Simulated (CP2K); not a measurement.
# SnCl2F (SMILES [F][Sn]([Cl])[Cl]): MNDO

What is the vertical doublet–quartet gap of SnCl2F at MNDO? 

The calculation is run with CP2K 2026.2.

1 further run of the same task is left out (set aside as unsound or not needed).

### Step 1. The molecule

The species is SnCl2F (4 atoms), meant as a doublet with charge 0. As SMILES, `[F][Sn]([Cl])[Cl]`. The coordinates come from a PBE0-D4/def2-TZVP relaxation.

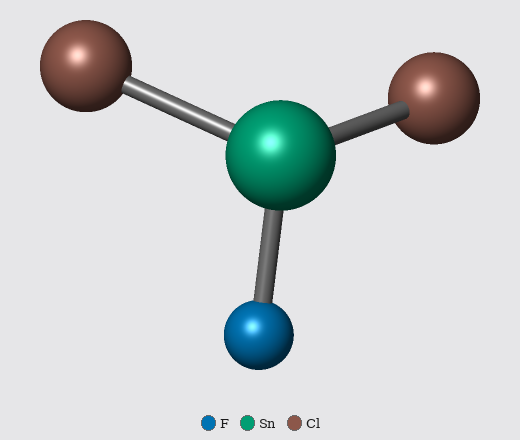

Viewed from a chosen angle; fluorine blue, tin teal, chlorine brown.

### Step 2. Energy and forces at MNDO

Input file mol.inp:

```
&FORCE_EVAL
    METHOD QS
    &DFT
        MULTIPLICITY 2
        UKS T
        ! Quickstep
        &QS
            METHOD MNDO
            EPS_DEFAULT 1.0E-10
            &SE
                &COULOMB
                    CUTOFF [angstrom] 50
                    RC_RANGE [angstrom] 0
                &END COULOMB
                &EXCHANGE
                    CUTOFF [angstrom] 50
                    RC_RANGE [angstrom] 0
                &END EXCHANGE
            &END SE
        &END QS
        ! isolated system
        &POISSON
            PERIODIC NONE
            POISSON_SOLVER ANALYTIC
        &END POISSON
        ! self-consistent field
        &SCF
            SCF_GUESS ATOMIC
            EPS_SCF 1.0E-07
            MAX_SCF 40
            &OT
                MINIMIZER DIIS
                PRECONDITIONER FULL_ALL
            &END OT
            &OUTER_SCF
                EPS_SCF 1.0E-07
                MAX_SCF 5
            &END OUTER_SCF
        &END SCF
        &PRINT
            &MOMENTS
                PERIODIC F
                REFERENCE COM
                MAX_MOMENT 1
            &END MOMENTS
            &MO_CUBES
                NLUMO 5
                NHOMO -1
                WRITE_CUBE F
            &END MO_CUBES
            &HIRSHFELD OFF
            &END HIRSHFELD
        &END PRINT
    &END DFT
    &SUBSYS
        ! vacuum box
        &CELL
            ABC 19.3 18.2 18.5
            PERIODIC NONE
        &END CELL
        &COORD
            F     -1.342200    -0.947800     0.824100
            Sn    -0.021000     0.389300     0.457000
            Cl     1.999000    -0.756900     0.326700
            Cl    -0.580300     1.255100    -1.628300
        &END COORD
        &TOPOLOGY
            &CENTER_COORDINATES
            &END CENTER_COORDINATES
        &END TOPOLOGY
    &END SUBSYS
    &PRINT
        &FORCES ON
        &END FORCES
    &END PRINT
&END FORCE_EVAL
&GLOBAL
    PROJECT_NAME mol
    RUN_TYPE ENERGY_FORCE
    PRINT_LEVEL MEDIUM
&END GLOBAL
```

The run is started by

```console
$ OMP_NUM_THREADS=1 cp2k.psmp mol.inp > mol.out
```

Output:

```text
CP2K| version string:                                       CP2K version 2026.2
[...]
 GLOBAL| Method name                                                        CP2K
[...]
 GLOBAL| Run type                                                   ENERGY_FORCE
[...]
                             - Atoms:                                          4
[...]
                             - Spherical basis functions:                     16
[...]
 Number of electrons:                                                         13
[...]
     1 OT DIIS     0.15E+00    0.0     0.17641736       -44.5678117571 -4.46E+01
[...]
     8 OT DIIS     0.15E+00    0.0     0.00000007       -47.2432651975 -7.84E-12
  *** SCF run converged in     8 steps ***
  Core-core repulsion energy [eV]:                           1081.45662082496119
  Core Hamiltonian energy [eV]:                             -2181.51553096568114
  Two-electron integral energy [eV]:                         -370.99142756869537
  Electronic energy [eV]:                                   -2367.01124475002871
  Total energy [eV]:                                        -1285.55462392506752
  Atomic reference energy [eV]:                              1281.70750350680214
  Heat of formation [kcal/mol]:                               -88.71671144949276
[...]
 SE_DIPOLE| Moment [Debye]         -0.11662093      -1.94166601      -1.84395795
 SE_DIPOLE| Derivative [a.u.]       0.00000000       0.00000000       0.00000000
 *** WARNING in qs_scf_post_se.F:140 :: Printing of MO cube files not ***
 *** implemented for Semi-Empirical method.                           ***
 ENERGY| Total FORCE_EVAL ( QS ) energy [hartree]            -47.243265197457426
 FORCES| Atomic forces [hartree/bohr]
 FORCES|   Atom     x               y               z               |f|
 FORCES|      1  1.36360696E-02  1.63454353E-02 -1.17143024E-03   2.13187218E-02
 FORCES|      2 -6.56030919E-03 -2.23104021E-02 -1.42804597E-02   2.72896176E-02
 FORCES|      3 -7.85464264E-03  6.34913792E-03  4.45844069E-03   1.10401384E-02
 FORCES|      4  7.78882211E-04 -3.84171106E-04  1.09934492E-02   1.10277002E-02
 FORCES| Sum    -2.77555756E-17  1.11022302E-16 -1.11022302E-16
 FORCES| Total atomic force                                       1.59443643E-16
[...]
```

Wall time 1.4 s (1 thread of Arm Neoverse N1, shared host); peak memory 0.14 GiB.

### Step 3. The quartet, same level

Input file qs.inp:

```
&GLOBAL
    PROJECT_NAME qs
    RUN_TYPE ENERGY_FORCE
    PRINT_LEVEL MEDIUM
&END GLOBAL

&FORCE_EVAL
    METHOD QS
    &DFT
        MULTIPLICITY 4
        UNRESTRICTED_KOHN_SHAM T
        &QS
            METHOD MNDO
            EPS_DEFAULT 1.0E-10
            &SE
                &COULOMB
                    CUTOFF [angstrom] 50
                    RC_RANGE [angstrom] 0
                &END COULOMB
                &EXCHANGE
                    CUTOFF [angstrom] 50
                    RC_RANGE [angstrom] 0
                &END EXCHANGE
            &END SE
        &END QS
        &POISSON
            PERIODIC NONE
            POISSON_SOLVER ANALYTIC
        &END POISSON
        &SCF
            SCF_GUESS ATOMIC
            EPS_SCF 1.0E-07
            MAX_SCF 40
            &OT
                MINIMIZER DIIS
                PRECONDITIONER FULL_ALL
            &END OT
            &OUTER_SCF
                EPS_SCF 1.0E-07
                MAX_SCF 10
            &END OUTER_SCF
        &END SCF
        &PRINT
            &MOMENTS
                PERIODIC F
                REFERENCE COM
                MAX_MOMENT 1
            &END MOMENTS
            &MO_CUBES
                NLUMO 3
                NHOMO -1
                WRITE_CUBE F
            &END MO_CUBES
            &HIRSHFELD OFF
            &END HIRSHFELD
        &END PRINT
    &END DFT
    &SUBSYS
        &CELL
            ABC 19.3 18.2 18.5
            PERIODIC NONE
        &END CELL
        &COORD
            F     -1.342200    -0.947800     0.824100
            Sn    -0.021000     0.389300     0.457000
            Cl     1.999000    -0.756900     0.326700
            Cl    -0.580300     1.255100    -1.628300
        &END COORD
        &TOPOLOGY
            &CENTER_COORDINATES
            &END CENTER_COORDINATES
        &END TOPOLOGY
    &END SUBSYS
    &PRINT
        &FORCES ON
        &END FORCES
    &END PRINT
&END FORCE_EVAL
```

The run is started by

```console
$ OMP_NUM_THREADS=1 cp2k.psmp -i qs.inp -o qs.out
```

Output:

```text
CP2K| version string:                                       CP2K version 2026.2
[...]
 GLOBAL| Method name                                                        CP2K
[...]
 GLOBAL| Run type                                                   ENERGY_FORCE
[...]
                             - Atoms:                                          4
[...]
                             - Spherical basis functions:                     16
[...]
 Number of electrons:                                                         14
[...]
     1 OT DIIS     0.15E+00    0.0     0.17415895       -44.7277663371 -4.47E+01
[...]
    24 OT DIIS     0.15E+00    0.0     0.00000006       -47.0668067213 -8.97E-12
  *** SCF run converged in    24 steps ***
  Core-core repulsion energy [eV]:                           1081.45662082496119
  Core Hamiltonian energy [eV]:                             -2145.83660583240498
  Two-electron integral energy [eV]:                         -432.74591917763019
  Electronic energy [eV]:                                   -2362.20956542122030
  Total energy [eV]:                                        -1280.75294459625866
  Atomic reference energy [eV]:                              1281.70750350680214
  Heat of formation [kcal/mol]:                                22.01265315901170
[...]
 SE_DIPOLE| Moment [Debye]          1.09601621      -4.09495971       2.71028610
 SE_DIPOLE| Derivative [a.u.]       0.00000000       0.00000000       0.00000000
 *** WARNING in qs_scf_post_se.F:140 :: Printing of MO cube files not ***
 *** implemented for Semi-Empirical method.                           ***
 ENERGY| Total FORCE_EVAL ( QS ) energy [hartree]            -47.066806721323331
 FORCES| Atomic forces [hartree/bohr]
 FORCES|   Atom     x               y               z               |f|
 FORCES|      1  5.01240335E-03  1.27123740E-02  2.06961686E-03   1.38207075E-02
 FORCES|      2  6.71620451E-03 -3.55814819E-02  1.64622572E-02   3.97763142E-02
 FORCES|      3 -5.18370799E-03  8.97891380E-03  3.30826942E-03   1.08828474E-02
 FORCES|      4 -6.54489987E-03  1.38901941E-02 -2.18401435E-02   2.66976605E-02
 FORCES| Sum     9.43689571E-16  0.00000000E+00  2.77555756E-17
 FORCES| Total atomic force                                       9.44097653E-16
[...]
```

Wall time 1.8 s (1 thread of Arm Neoverse N1, shared host); peak memory 0.14 GiB.

### Step 4. Results

Level: MNDO.

| quantity | value |
| --- | --- |
| doublet: total energy | -47.24327 Eh |
| doublet: dipole moment | 2.68 D |
| doublet: heat of formation at this unrelaxed shape | -88.7 kcal/mol |
| doublet: largest force on an atom | 1.403 eV/Å |
| quartet: total energy | -47.06681 Eh |
| quartet: dipole moment | 5.03 D |
| quartet: heat of formation at this unrelaxed shape | 22.0 kcal/mol |
| quartet: largest force on an atom | 2.045 eV/Å |
| vertical energy of the quartet above the doublet | 4.802 eV |

**Reading.** At this shape the quartet lies 4.80 eV (463 kJ/mol) above the doublet. The largest force (doublet) is 1.40 eV/Å: the shape isn't a stationary point for this species at this level.
